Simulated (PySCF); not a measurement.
# C₂H₆BFN₂: core binding energies at several levels of theory, part 2 of 4

PySCF 2.14.0. Atoms count from 0.

## Step 5: X-ray photoelectron lines: PBE0, X2C

What the job is given:

```
{"job": {"kind": "xps", "xc": "PBE0"}, "charge": 0, "multiplicity": 1}
C      1.800746     1.029973    -0.057975
N      0.720814     0.516428    -0.461641
C      0.235211    -0.685099     0.161883
B     -1.265178    -0.526612     0.650294
N     -2.014964     0.598031     0.327628
F     -1.812129    -1.520318     1.370269
H      2.168696     1.958041    -0.519096
H      2.419948     0.589454     0.750265
H      0.210736    -1.488394    -0.599837
H      0.881835    -1.056841     0.985655
H     -1.601330     1.323351    -0.244936
H     -2.983182     0.729373     0.585386
```

Level: delta-SCF UKS PBE0, pcX-2 on the ionised atom, pcseg-1 elsewhere, spin-free X2C.

The log of the run:

```text
ground state, core basis on atom 0 (C), 145 functions
  cycle   1  E = -313.84108010  |g| = 4.95e-01
  cycle   2  E = -313.81406526  |g| = 6.47e-01
  cycle   3  E = -313.89028889  |g| = 9.30e-02
  cycle   4  E = -313.89169012  |g| = 4.64e-02
  cycle   5  E = -313.89212335  |g| = 1.11e-02
  cycle   6  E = -313.89214955  |g| = 2.80e-03
  cycle   7  E = -313.89215085  |g| = 8.31e-04
  cycle   8  E = -313.89215205  |g| = 2.26e-04
  E(ground) = -313.89193539 Eh
hole in C 1s of atom 0
  cycle   1  E = -302.63256726  |g| = 1.51e+00
  cycle   2  E = -300.74086424  |g| = 2.05e+00
  cycle   3  E = -302.81176795  |g| = 8.84e-01
  cycle   4  E = -303.13483761  |g| = 3.26e-01
  cycle   5  E = -303.17247746  |g| = 1.99e-01
  cycle   6  E = -303.18872137  |g| = 4.81e-02
  cycle   7  E = -303.18960239  |g| = 2.30e-02
  cycle   8  E = -303.18984403  |g| = 7.68e-03
  cycle   9  E = -303.18989052  |g| = 2.84e-03
  cycle  10  E = -303.18991147  |g| = 2.08e-03
  cycle  11  E = -303.18992209  |g| = 1.15e-03
  cycle  12  E = -303.18992504  |g| = 6.46e-04
  cycle  13  E = -303.18992496  |g| = 1.12e-04
  E(ion) = -303.18969177 Eh   <S^2> = 0.7864   hole on atom = 1.000   binding energy = 291.223 eV
ground state, core basis on atom 1 (N), 145 functions
  cycle   1  E = -313.90231745  |g| = 7.49e-02
  cycle   2  E = -313.90197652  |g| = 4.68e-02
  cycle   3  E = -313.90196155  |g| = 4.76e-02
  cycle   4  E = -313.90245013  |g| = 8.60e-04
  cycle   5  E = -313.90245097  |g| = 2.82e-04
  E(ground) = -313.90230214 Eh
hole in N 1s of atom 1
  cycle   1  E = -298.33347101  |g| = 1.87e+00
  cycle   2  E = -296.42458331  |g| = 2.36e+00
  cycle   3  E = -298.68883612  |g| = 8.32e-01
  cycle   4  E = -298.99557747  |g| = 3.13e-01
  cycle   5  E = -299.02745504  |g| = 1.14e-01
  cycle   6  E = -299.03271709  |g| = 3.62e-02
  cycle   7  E = -299.03317836  |g| = 1.16e-02
  cycle   8  E = -299.03326118  |g| = 3.80e-03
  cycle   9  E = -299.03329192  |g| = 2.19e-03
  cycle  10  E = -299.03331198  |g| = 7.84e-04
  cycle  11  E = -299.03331316  |g| = 3.36e-04
  E(ion) = -299.03311570 Eh   <S^2> = 0.7813   hole on atom = 1.000   binding energy = 404.611 eV
ground state, core basis on atom 2 (C), 145 functions
  cycle   1  E = -313.89084030  |g| = 6.03e-02
  cycle   2  E = -313.89075062  |g| = 2.92e-02
  cycle   3  E = -313.89073834  |g| = 2.98e-02
  cycle   4  E = -313.89091991  |g| = 5.71e-03
  cycle   5  E = -313.89092752  |g| = 3.08e-04
  E(ground) = -313.89054980 Eh
hole in C 1s of atom 2
  cycle   1  E = -302.66148062  |g| = 1.52e+00
  cycle   2  E = -302.15456243  |g| = 1.71e+00
  cycle   3  E = -303.16496500  |g| = 3.39e-01
  cycle   4  E = -303.19558553  |g| = 2.10e-01
  cycle   5  E = -303.21412749  |g| = 4.58e-02
  cycle   6  E = -303.21492160  |g| = 1.56e-02
  cycle   7  E = -303.21502925  |g| = 3.73e-03
  cycle   8  E = -303.21503654  |g| = 1.66e-03
  cycle   9  E = -303.21503938  |g| = 6.08e-04
  cycle  10  E = -303.21503967  |g| = 3.55e-04
  E(ion) = -303.21466050 Eh   <S^2> = 0.7636   hole on atom = 1.000   binding energy = 290.506 eV
ground state, core basis on atom 3 (B), 145 functions
  cycle   1  E = -313.89058379  |g| = 4.85e-02
  cycle   2  E = -313.89058896  |g| = 2.12e-02
  cycle   3  E = -313.89062413  |g| = 1.69e-02
  cycle   4  E = -313.89068117  |g| = 5.58e-03
  cycle   5  E = -313.89068821  |g| = 6.30e-04
  cycle   6  E = -313.89068914  |g| = 1.24e-04
  E(ground) = -313.89029785 Eh
hole in B 1s of atom 3
  cycle   1  E = -306.26294581  |g| = 1.18e+00
  cycle   2  E = -304.62312457  |g| = 1.79e+00
  cycle   3  E = -306.46140545  |g| = 6.20e-01
  cycle   4  E = -306.61702498  |g| = 2.81e-01
  cycle   5  E = -306.64721161  |g| = 1.53e-01
  cycle   6  E = -306.65723774  |g| = 3.68e-02
  cycle   7  E = -306.65793558  |g| = 9.43e-03
  cycle   8  E = -306.65798830  |g| = 5.32e-03
  cycle   9  E = -306.65801045  |g| = 2.47e-03
  cycle  10  E = -306.65802334  |g| = 1.88e-03
  cycle  11  E = -306.65803251  |g| = 6.64e-04
  cycle  12  E = -306.65803356  |g| = 3.58e-04
  E(ion) = -306.65766154 Eh   <S^2> = 0.7769   hole on atom = 1.000   binding energy = 196.810 eV
ground state, core basis on atom 4 (N), 145 functions
  cycle   1  E = -313.90214026  |g| = 7.35e-02
  cycle   2  E = -313.90208039  |g| = 2.67e-02
  cycle   3  E = -313.90204508  |g| = 3.02e-02
  cycle   4  E = -313.90220286  |g| = 2.09e-03
  cycle   5  E = -313.90220330  |g| = 4.48e-04
  E(ground) = -313.90191026 Eh
hole in N 1s of atom 4
  cycle   1  E = -298.34731303  |g| = 1.87e+00
  cycle   2  E = -298.09093879  |g| = 1.80e+00
  cycle   3  E = -299.00472769  |g| = 2.86e-01
  cycle   4  E = -299.02319250  |g| = 1.61e-01
  cycle   5  E = -299.03142675  |g| = 2.44e-02
  cycle   6  E = -299.03161818  |g| = 7.49e-03
  cycle   7  E = -299.03164580  |g| = 2.62e-03
  cycle   8  E = -299.03164784  |g| = 2.01e-03
  cycle   9  E = -299.03164950  |g| = 4.03e-04
  E(ion) = -299.03146518 Eh   <S^2> = 0.7596   hole on atom = 1.000   binding energy = 404.645 eV
ground state, core basis on atom 5 (F), 145 functions
  cycle   1  E = -313.94071619  |g| = 1.10e-01
  cycle   2  E = -313.94054212  |g| = 4.80e-02
  cycle   3  E = -313.94055754  |g| = 4.72e-02
  cycle   4  E = -313.94090009  |g| = 1.88e-03
  cycle   5  E = -313.94090070  |g| = 3.58e-04
  E(ground) = -313.94084163 Eh
hole in F 1s of atom 5
  cycle   1  E = -287.63344335  |g| = 2.60e+00
  cycle   2  E = -287.79099922  |g| = 1.95e+00
  cycle   3  E = -288.50199302  |g| = 2.76e-01
  cycle   4  E = -288.50524262  |g| = 2.18e-01
  cycle   5  E = -288.52654533  |g| = 1.70e-02
  cycle   6  E = -288.52664919  |g| = 7.94e-03
  cycle   7  E = -288.52667794  |g| = 2.29e-03
  cycle   8  E = -288.52668011  |g| = 9.50e-04
  cycle   9  E = -288.52667999  |g| = 2.06e-04
  E(ion) = -288.52652142 Eh   <S^2> = 0.7549   hole on atom = 1.000   binding energy = 691.559 eV
```

It took 44 s on 1 thread of Arm Neoverse V1, shared host; peak memory 0.64 GiB.

Binding energies by hole, beside the orbital energy of the ground state; the difference holds orbital relaxation and, for a density functional, its self-interaction error:

```csv
hole,stands for,environment,ΔSCF (eV),−ε (eV),⟨S²⟩
C1s on C0,C0,C=N carbon,291.22,279.4,0.786
N1s on N1,N1,imine nitrogen,404.61,391.8,0.781
C1s on C2,C2,sp3 CH2 bonded to B and N,290.51,278.6,0.764
B1s on B3,B3,"boron bonded to C, F, N",196.81,185.5,0.777
N1s on N4,N4,"nitrogen bonded to B, 2 H",404.65,391.4,0.760
F1s on F5,F5,fluorine bonded to B,691.56,674.1,0.755
```

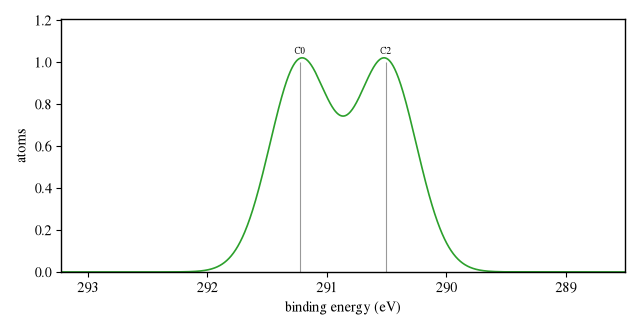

The C1s photoelectron lines, weighted by the number of atoms. Lines are broadened to a width of 0.60 eV (Gaussian).

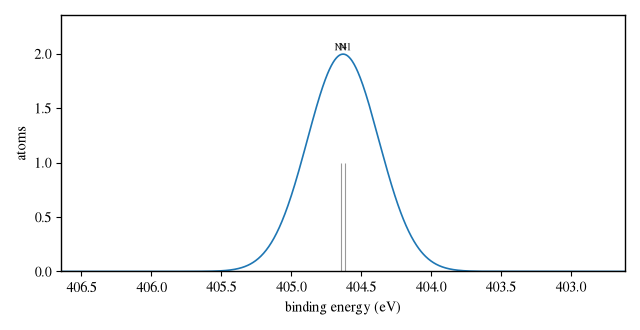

The N1s photoelectron lines, weighted by the number of atoms. Lines are broadened to a width of 0.60 eV (Gaussian).

## Step 6: Core holes by ΔSCF: PBE, X2C

Settings changed since step 5:

```diff
@@ -1,2 +1,2 @@
-{"job": {"kind": "xps", "xc": "PBE0"}, "charge": 0, "multiplicity": 1}
+{"job": {"kind": "xps", "xc": "PBE"}, "charge": 0, "multiplicity": 1}
 C      1.800746     1.029973    -0.057975
```

With the program's defaults for keys left out, this is: delta-SCF UKS PBE, pcX-2 on the ionised atom, pcseg-1 elsewhere, spin-free X2C.

The log of the run:

```text
ground state, core basis on atom 0 (C), 145 functions
  cycle   1  E = -313.79884027  |g| = 5.94e-01
  cycle   2  E = -313.66821504  |g| = 9.97e-01
  cycle   3  E = -313.86754198  |g| = 2.09e-01
  cycle   4  E = -313.87652644  |g| = 6.83e-02
  cycle   5  E = -313.87745144  |g| = 2.35e-02
  cycle   6  E = -313.87758036  |g| = 4.67e-03
  cycle   7  E = -313.87758417  |g| = 1.22e-03
  cycle   8  E = -313.87758495  |g| = 2.70e-04
  E(ground) = -313.87726208 Eh
hole in C 1s of atom 0
  cycle   1  E = -302.63504994  |g| = 1.52e+00
  cycle   2  E = -300.19524788  |g| = 2.37e+00
  cycle   3  E = -302.71401561  |g| = 9.91e-01
  cycle   4  E = -303.07833614  |g| = 5.07e-01
  cycle   5  E = -303.15212211  |g| = 3.01e-01
  cycle   6  E = -303.19104343  |g| = 8.43e-02
  cycle   7  E = -303.19363283  |g| = 4.21e-02
  cycle   8  E = -303.19444256  |g| = 1.08e-02
  cycle   9  E = -303.19449554  |g| = 3.02e-03
  cycle  10  E = -303.19449998  |g| = 1.40e-03
  cycle  11  E = -303.19450080  |g| = 7.08e-04
  cycle  12  E = -303.19450135  |g| = 2.94e-04
  E(ion) = -303.19415640 Eh   <S^2> = 0.7724   hole on atom = 1.000   binding energy = 290.702 eV
ground state, core basis on atom 1 (N), 145 functions
  cycle   1  E = -313.88727966  |g| = 9.35e-02
  cycle   2  E = -313.88581657  |g| = 8.60e-02
  cycle   3  E = -313.88540764  |g| = 9.56e-02
  cycle   4  E = -313.88747544  |g| = 3.46e-03
  cycle   5  E = -313.88747796  |g| = 7.48e-04
  cycle   6  E = -313.88747787  |g| = 2.22e-04
  E(ground) = -313.88725838 Eh
hole in N 1s of atom 1
  cycle   1  E = -298.33237834  |g| = 1.88e+00
  cycle   2  E = -295.60649680  |g| = 2.74e+00
  cycle   3  E = -298.53928271  |g| = 9.84e-01
  cycle   4  E = -298.93309482  |g| = 5.11e-01
  cycle   5  E = -299.01356801  |g| = 1.98e-01
  cycle   6  E = -299.02811746  |g| = 7.79e-02
  cycle   7  E = -299.03084275  |g| = 2.16e-02
  cycle   8  E = -299.03104085  |g| = 4.98e-03
  cycle   9  E = -299.03105478  |g| = 1.83e-03
  cycle  10  E = -299.03105559  |g| = 1.69e-03
  cycle  11  E = -299.03105739  |g| = 4.30e-04
  E(ion) = -299.03077023 Eh   <S^2> = 0.7704   hole on atom = 1.000   binding energy = 404.266 eV
ground state, core basis on atom 2 (C), 145 functions
  cycle   1  E = -313.87612493  |g| = 7.38e-02
  cycle   2  E = -313.87588426  |g| = 3.94e-02
  cycle   3  E = -313.87549907  |g| = 5.71e-02
  cycle   4  E = -313.87615586  |g| = 1.52e-02
  cycle   5  E = -313.87621318  |g| = 1.02e-03
  cycle   6  E = -313.87621401  |g| = 3.13e-04
  E(ground) = -313.87570201 Eh
hole in C 1s of atom 2
  cycle   1  E = -302.65966242  |g| = 1.53e+00
  cycle   2  E = -301.32565955  |g| = 2.24e+00
  cycle   3  E = -303.07555555  |g| = 5.48e-01
  cycle   4  E = -303.09214007  |g| = 5.14e-01
  cycle   5  E = -303.21035727  |g| = 1.11e-01
  cycle   6  E = -303.21457917  |g| = 4.73e-02
  cycle   7  E = -303.21549294  |g| = 1.26e-02
  cycle   8  E = -303.21556304  |g| = 3.68e-03
  cycle   9  E = -303.21556813  |g| = 1.86e-03
  cycle  10  E = -303.21557062  |g| = 3.96e-04
  E(ion) = -303.21504653 Eh   <S^2> = 0.7610   hole on atom = 1.000   binding energy = 290.091 eV
ground state, core basis on atom 3 (B), 145 functions
  cycle   1  E = -313.87607588  |g| = 5.86e-02
  cycle   2  E = -313.87599251  |g| = 2.85e-02
  cycle   3  E = -313.87594252  |g| = 3.19e-02
  cycle   4  E = -313.87613012  |g| = 1.34e-02
  cycle   5  E = -313.87617227  |g| = 1.75e-03
  cycle   6  E = -313.87617385  |g| = 3.87e-04
  E(ground) = -313.87566241 Eh
hole in B 1s of atom 3
  cycle   1  E = -306.26226783  |g| = 1.19e+00
  cycle   2  E = -304.05700412  |g| = 2.11e+00
  cycle   3  E = -306.42459288  |g| = 6.81e-01
  cycle   4  E = -306.56728064  |g| = 4.42e-01
  cycle   5  E = -306.63256801  |g| = 2.51e-01
  cycle   6  E = -306.66165322  |g| = 6.55e-02
  cycle   7  E = -306.66365011  |g| = 1.77e-02
  cycle   8  E = -306.66376892  |g| = 5.78e-03
  cycle   9  E = -306.66378161  |g| = 2.13e-03
  cycle  10  E = -306.66378367  |g| = 1.02e-03
  cycle  11  E = -306.66378427  |g| = 6.83e-04
  cycle  12  E = -306.66378498  |g| = 3.51e-04
  E(ion) = -306.66329312 Eh   <S^2> = 0.7709   hole on atom = 1.000   binding energy = 196.259 eV
ground state, core basis on atom 4 (N), 145 functions
  cycle   1  E = -313.88770175  |g| = 9.22e-02
  cycle   2  E = -313.88740294  |g| = 4.73e-02
  cycle   3  E = -313.88706105  |g| = 6.40e-02
  cycle   4  E = -313.88779428  |g| = 8.78e-03
  cycle   5  E = -313.88781212  |g| = 2.17e-03
  cycle   6  E = -313.88781256  |g| = 3.14e-04
  E(ground) = -313.88738229 Eh
hole in N 1s of atom 4
  cycle   1  E = -298.34341144  |g| = 1.88e+00
  cycle   2  E = -295.98426264  |g| = 2.69e+00
  cycle   3  E = -298.75914966  |g| = 7.45e-01
  cycle   4  E = -298.83425467  |g| = 6.39e-01
  cycle   5  E = -298.98232156  |g| = 3.06e-01
  cycle   6  E = -299.02710880  |g| = 7.62e-02
  cycle   7  E = -299.02913106  |g| = 3.11e-02
  cycle   8  E = -299.02945357  |g| = 9.58e-03
  cycle   9  E = -299.02948826  |g| = 1.97e-03
  cycle  10  E = -299.02948996  |g| = 7.65e-04
  cycle  11  E = -299.02949093  |g| = 1.46e-04
  E(ion) = -299.02920786 Eh   <S^2> = 0.7579   hole on atom = 1.000   binding energy = 404.312 eV
ground state, core basis on atom 5 (F), 145 functions
  cycle   1  E = -313.92517241  |g| = 1.38e-01
  cycle   2  E = -313.92437192  |g| = 8.33e-02
  cycle   3  E = -313.92403995  |g| = 9.47e-02
  cycle   4  E = -313.92542995  |g| = 8.72e-03
  cycle   5  E = -313.92544512  |g| = 3.11e-03
  cycle   6  E = -313.92544684  |g| = 9.70e-04
  cycle   7  E = -313.92544794  |g| = 2.64e-04
  E(ground) = -313.92534015 Eh
hole in F 1s of atom 5
  cycle   1  E = -287.62271586  |g| = 2.61e+00
  cycle   2  E = -286.59065266  |g| = 2.62e+00
  cycle   3  E = -288.17083392  |g| = 8.32e-01
  cycle   4  E = -288.33494189  |g| = 6.29e-01
  cycle   5  E = -288.48720854  |g| = 2.58e-01
  cycle   6  E = -288.51791655  |g| = 7.91e-02
  cycle   7  E = -288.51991981  |g| = 4.79e-02
  cycle   8  E = -288.52096633  |g| = 6.23e-03
  cycle   9  E = -288.52098163  |g| = 2.69e-03
  cycle  10  E = -288.52098556  |g| = 4.73e-04
  E(ion) = -288.52074202 Eh   <S^2> = 0.7539   hole on atom = 1.000   binding energy = 691.294 eV
```

It took 24 s on 1 thread of Arm Neoverse V1, shared host; peak memory 0.57 GiB.

Binding energies by hole, beside the orbital energy of the ground state; the difference holds orbital relaxation and, for a density functional, its self-interaction error:

```csv
hole,stands for,environment,ΔSCF (eV),−ε (eV),⟨S²⟩
C1s on C0,C0,C=N carbon,290.70,270.0,0.772
N1s on N1,N1,imine nitrogen,404.27,380.9,0.770
C1s on C2,C2,sp3 CH2 bonded to B and N,290.09,269.3,0.761
B1s on B3,B3,"boron bonded to C, F, N",196.26,177.8,0.771
N1s on N4,N4,"nitrogen bonded to B, 2 H",404.31,380.6,0.758
F1s on F5,F5,fluorine bonded to B,691.29,660.1,0.754
```

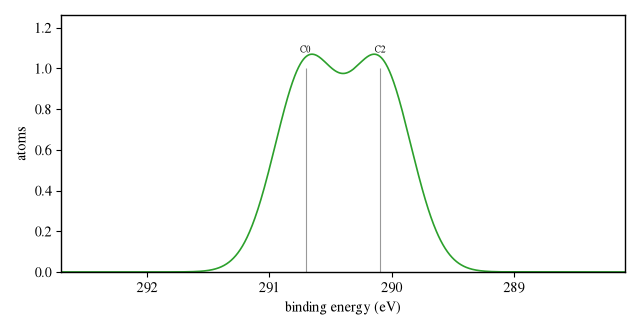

The C1s photoelectron lines, weighted by the number of atoms. Lines are broadened to a width of 0.60 eV (Gaussian).

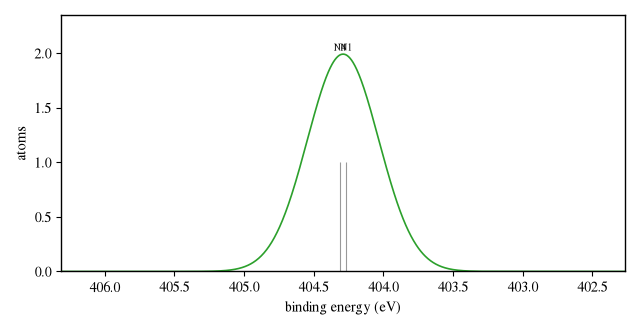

The N1s photoelectron lines, weighted by the number of atoms. Lines are broadened to a width of 0.60 eV (Gaussian).

## Step 7: X-ray photoelectron lines: HF, X2C

Settings changed since step 6:

```diff
@@ -1,2 +1,2 @@
-{"job": {"kind": "xps", "xc": "PBE"}, "charge": 0, "multiplicity": 1}
+{"job": {"kind": "xps", "xc": "HF"}, "charge": 0, "multiplicity": 1}
 C      1.800746     1.029973    -0.057975
```

Level: delta-SCF UKS HF, pcX-2 on the ionised atom, pcseg-1 elsewhere, spin-free X2C.

The log of the run:

```text
ground state, core basis on atom 0 (C), 145 functions
  cycle   1  E = -312.37128224  |g| = 5.53e-01
  cycle   2  E = -312.44562550  |g| = 2.65e-01
  cycle   3  E = -312.45846160  |g| = 7.00e-02
  cycle   4  E = -312.45999408  |g| = 1.56e-02
  cycle   5  E = -312.46009098  |g| = 5.32e-03
  cycle   6  E = -312.46011098  |g| = 3.08e-03
  cycle   7  E = -312.46011552  |g| = 1.00e-03
  cycle   8  E = -312.46011645  |g| = 4.03e-04
  E(ground) = -312.46011645 Eh
hole in C 1s of atom 0
  cycle   1  E = -301.17825578  |g| = 1.48e+00
  cycle   2  E = -301.48184214  |g| = 8.73e-01
  cycle   3  E = -301.72385509  |g| = 1.58e-01
  cycle   4  E = -301.73537039  |g| = 5.59e-02
  cycle   5  E = -301.73740336  |g| = 2.60e-02
  cycle   6  E = -301.73914924  |g| = 1.96e-02
  cycle   7  E = -301.74062524  |g| = 1.68e-02
  cycle   8  E = -301.74210811  |g| = 1.45e-02
  cycle   9  E = -301.74439948  |g| = 7.99e-03
  cycle  10  E = -301.74476101  |g| = 2.97e-03
  cycle  11  E = -301.74476584  |g| = 1.75e-03
  cycle  12  E = -301.74477912  |g| = 8.65e-04
  cycle  13  E = -301.74478090  |g| = 2.80e-04
  E(ion) = -301.74478090 Eh   <S^2> = 1.0528   hole on atom = 1.000   binding energy = 291.579 eV
ground state, core basis on atom 1 (N), 145 functions
  cycle   1  E = -312.47172040  |g| = 3.12e-02
  cycle   2  E = -312.47180665  |g| = 9.04e-03
  cycle   3  E = -312.47181912  |g| = 5.18e-03
  cycle   4  E = -312.47182466  |g| = 3.60e-04
  E(ground) = -312.47182466 Eh
hole in N 1s of atom 1
  cycle   1  E = -296.89524730  |g| = 1.84e+00
  cycle   2  E = -297.24095446  |g| = 1.14e+00
  cycle   3  E = -297.59479583  |g| = 1.43e-01
  cycle   4  E = -297.60347237  |g| = 3.87e-02
  cycle   5  E = -297.60470050  |g| = 2.17e-02
  cycle   6  E = -297.60580512  |g| = 1.36e-02
  cycle   7  E = -297.60639223  |g| = 9.97e-03
  cycle   8  E = -297.60678392  |g| = 6.94e-03
  cycle   9  E = -297.60705928  |g| = 2.98e-03
  cycle  10  E = -297.60711055  |g| = 9.57e-04
  cycle  11  E = -297.60711330  |g| = 2.88e-04
  E(ion) = -297.60711330 Eh   <S^2> = 0.8621   hole on atom = 1.000   binding energy = 404.489 eV
ground state, core basis on atom 2 (C), 145 functions
  cycle   1  E = -312.45907674  |g| = 2.84e-02
  cycle   2  E = -312.45916662  |g| = 8.69e-03
  cycle   3  E = -312.45918059  |g| = 4.38e-03
  cycle   4  E = -312.45918457  |g| = 5.82e-04
  cycle   5  E = -312.45918476  |g| = 3.63e-04
  E(ground) = -312.45918476 Eh
hole in C 1s of atom 2
  cycle   1  E = -301.21834302  |g| = 1.50e+00
  cycle   2  E = -301.56326769  |g| = 7.82e-01
  cycle   3  E = -301.76338267  |g| = 1.18e-01
  cycle   4  E = -301.76931612  |g| = 2.95e-02
  cycle   5  E = -301.76993970  |g| = 1.65e-02
  cycle   6  E = -301.77037865  |g| = 1.01e-02
  cycle   7  E = -301.77060889  |g| = 4.45e-03
  cycle   8  E = -301.77065636  |g| = 1.93e-03
  cycle   9  E = -301.77066628  |g| = 1.38e-03
  cycle  10  E = -301.77067166  |g| = 1.16e-03
  cycle  11  E = -301.77067820  |g| = 1.06e-03
  cycle  12  E = -301.77068752  |g| = 9.52e-04
  cycle  13  E = -301.77070585  |g| = 7.24e-04
  cycle  14  E = -301.77071936  |g| = 4.63e-04
  E(ion) = -301.77071936 Eh   <S^2> = 0.7930   hole on atom = 1.000   binding energy = 290.848 eV
ground state, core basis on atom 3 (B), 145 functions
  cycle   1  E = -312.45871022  |g| = 3.20e-02
  cycle   2  E = -312.45887217  |g| = 7.13e-03
  cycle   3  E = -312.45888164  |g| = 3.27e-03
  cycle   4  E = -312.45888402  |g| = 7.05e-04
  cycle   5  E = -312.45888416  |g| = 2.12e-04
  E(ground) = -312.45888416 Eh
hole in B 1s of atom 3
  cycle   1  E = -304.81966761  |g| = 1.16e+00
  cycle   2  E = -305.09805731  |g| = 5.03e-01
  cycle   3  E = -305.19081304  |g| = 1.43e-01
  cycle   4  E = -305.19909553  |g| = 3.35e-02
  cycle   5  E = -305.19987752  |g| = 1.49e-02
  cycle   6  E = -305.20038683  |g| = 1.03e-02
  cycle   7  E = -305.20079621  |g| = 8.23e-03
  cycle   8  E = -305.20109439  |g| = 6.97e-03
  cycle   9  E = -305.20154030  |g| = 5.47e-03
  cycle  10  E = -305.20184648  |g| = 3.53e-03
  cycle  11  E = -305.20198854  |g| = 1.66e-03
  cycle  12  E = -305.20200392  |g| = 7.64e-04
  cycle  13  E = -305.20200668  |g| = 6.16e-04
  cycle  14  E = -305.20200791  |g| = 5.23e-04
  cycle  15  E = -305.20200919  |g| = 4.92e-04
  E(ion) = -305.20200919 Eh   <S^2> = 0.8911   hole on atom = 1.000   binding energy = 197.470 eV
ground state, core basis on atom 4 (N), 145 functions
  cycle   1  E = -312.46999672  |g| = 2.91e-02
  cycle   2  E = -312.47005932  |g| = 6.28e-03
  cycle   3  E = -312.47006483  |g| = 3.49e-03
  cycle   4  E = -312.47006692  |g| = 3.74e-04
  E(ground) = -312.47006692 Eh
hole in N 1s of atom 4
  cycle   1  E = -296.91354260  |g| = 1.84e+00
  cycle   2  E = -297.35632725  |g| = 9.57e-01
  cycle   3  E = -297.59056645  |g| = 1.01e-01
  cycle   4  E = -297.59414823  |g| = 2.56e-02
  cycle   5  E = -297.59459378  |g| = 1.50e-02
  cycle   6  E = -297.59486543  |g| = 5.86e-03
  cycle   7  E = -297.59491671  |g| = 2.00e-03
  cycle   8  E = -297.59492148  |g| = 8.59e-04
  cycle   9  E = -297.59492232  |g| = 3.06e-04
  E(ion) = -297.59492232 Eh   <S^2> = 0.7733   hole on atom = 1.000   binding energy = 404.773 eV
ground state, core basis on atom 5 (F), 145 functions
  cycle   1  E = -312.51264873  |g| = 4.19e-02
  cycle   2  E = -312.51276651  |g| = 8.70e-03
  cycle   3  E = -312.51277761  |g| = 4.44e-03
  cycle   4  E = -312.51278098  |g| = 3.97e-04
  E(ground) = -312.51278098 Eh
hole in F 1s of atom 5
  cycle   1  E = -286.21421851  |g| = 2.56e+00
  cycle   2  E = -286.88671267  |g| = 1.13e+00
  cycle   3  E = -287.09191774  |g| = 8.06e-02
  cycle   4  E = -287.09358493  |g| = 2.02e-02
  cycle   5  E = -287.09380309  |g| = 1.09e-02
  cycle   6  E = -287.09387992  |g| = 3.13e-03
  cycle   7  E = -287.09388795  |g| = 1.04e-03
  cycle   8  E = -287.09388868  |g| = 3.57e-04
  E(ion) = -287.09388868 Eh   <S^2> = 0.7604   hole on atom = 1.000   binding energy = 691.683 eV
```

Run time: 26 s. Hardware: 1 thread of Arm Neoverse V1, shared host; peak memory 0.57 GiB.

The holes in one table. −ε is the ground-state orbital energy:

```csv
hole,stands for,environment,ΔSCF (eV),−ε (eV),⟨S²⟩
C1s on C0,C0,C=N carbon,291.58 (doubtful),307.0,1.053
N1s on N1,N1,imine nitrogen,404.49 (doubtful),423.9,0.862
C1s on C2,C2,sp3 CH2 bonded to B and N,290.85,305.9,0.793
B1s on B3,B3,"boron bonded to C, F, N",197.47 (doubtful),207.9,0.891
N1s on N4,N4,"nitrogen bonded to B, 2 H",404.77,423.3,0.773
F1s on F5,F5,fluorine bonded to B,691.68,715.6,0.760
```

Doubtful: the ion did not converge, its hole moved, or its ⟨S²⟩ is well above 0.75.

[end of part 2 of 4]
